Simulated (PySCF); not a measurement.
C$_{3}$H$_{6}$S, charge +1, doublet, SMILES `[CH2][CH+]SC`.

Computed with PySCF, B3LYP/def2-SVPD, geometry: GFN2-xTB. No frequency check shows the geometry to be a minimum. The stability of the open-shell solution wasn't checked. GFN2-xTB bond lengths at metals and heavier atoms can be off by up to 0.1 Å and shapes distorted, which carries into these values. GFN2-xTB doesn't know the spin state, so this open-shell geometry is rough.

Coordinates in Å:

```
C1      -2.1617    0.0821   -0.0001
C2      -0.8864    0.5067    0.0000
S3       0.4284   -0.6157    0.0000
C4       1.8439    0.4769   -0.0001
H5      -2.4169   -0.9664   -0.0002
H6      -2.9826    0.7825    0.0001
H7      -0.6322    1.5579    0.0001
H8       2.7435   -0.1343    0.0000
H9       1.8298    1.1083    0.8881
H10      1.8299    1.1081   -0.8883
```

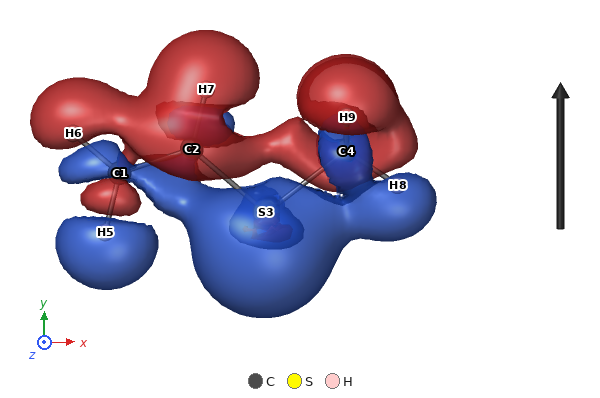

Change of the electron density in a uniform field of 0.21 V/Å along +y (arrow), surfaces at ±0.0008 e/Å³ (blue: gain, red: loss).

**What dipole is induced, and what polarisability does it imply?**

The induced dipole is 0.46 D (along the field); α along this axis, from the fields in both directions, is 45 bohr³ (6.7 Å³).

**Which atoms gain and lose the most charge?**

Electrons gather most on S3 (Hirshfeld charge changes by −0.020 e) and leave H7 most (+0.007 e); 0.047 electrons are displaced in all.

Time and hardware: the PySCF run behind this (10 atoms in its input) took 54 s of wall time on one thread of Intel Xeon Platinum 8259CL (Skylake/Cascade Lake). The host was shared, so the time is rough.
